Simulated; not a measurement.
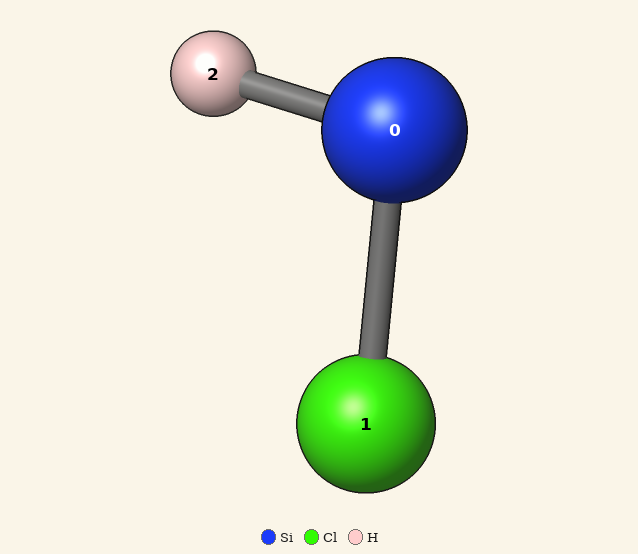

The structure as it stands in the input. Atoms are numbered from 0, in the order of the input.

Input file:

```yaml
crystal:
  periodic: [false, false, false]
  atoms:
    - {symbol: Si, position_ang: [-0.545882, 0.550550, -0.249467]}
    - {symbol: Cl, position_ang: [1.270126, 0.330783, 0.734855]}
    - {symbol: H, position_ang: [-0.735245, -0.946133, -0.498688]}
basis:
  gaussian: {orbitals: def2-SVP}
hamiltonian: {xc: {name: r2SCAN}, dispersion: d3bjatm}
md: {timestep: 1 fs, n_steps: 50, ensemble: nvt_nose_hoover, temperature: 1000, initial_velocities: maxwell_boltzmann, seed: 341}
```

Command:

```sh
dft run in.yaml --threads 2 --pin off --events-out ev --progress --plain --max-ram 32768MiB --backend cpu
```

Result (its end):

```
mean field -20407.97847894 eV, -749.9793760764 hartree, gradient 1.2e-5 eV, S^2 0.000000; 1 other end points of the search recorded, 0 dependent functions left out
the calculation of the forces begins
reference -20407.97848527 eV, -749.9793763090 hartree; 16, 16 occupied and 25, 25 virtual orbitals, 449 factors
md step    50: t =    50.00 fs  T =   805.7 K  F+E_penalty+E_count = -20407.99130391 eV  E_kin = 0.104144 eV  conserved = -20407.89543576 eV  (27 SCF iters)
Total energy: -20407.99131024 eV, -749.9798476181 hartree
Atom 0 at    -0.575022     0.550220    -0.265634 Å, force     0.346392     0.119634     0.203337 eV/Å
Atom 1 at     1.297521     0.330679     0.750014 Å, force    -0.631009    -0.146956    -0.363564 eV/Å
Atom 2 at    -0.886788    -0.933291    -0.581358 Å, force     0.284617     0.027322     0.160228 eV/Å
Dipole moment:    -0.190043    -0.062497    -0.111255 e Å
```

The calculation finished and met its thresholds.

Cost: the run behind this (3 atoms in its input) took 47 s (wall time) on 2 threads (processor not recorded). The program was a development build.
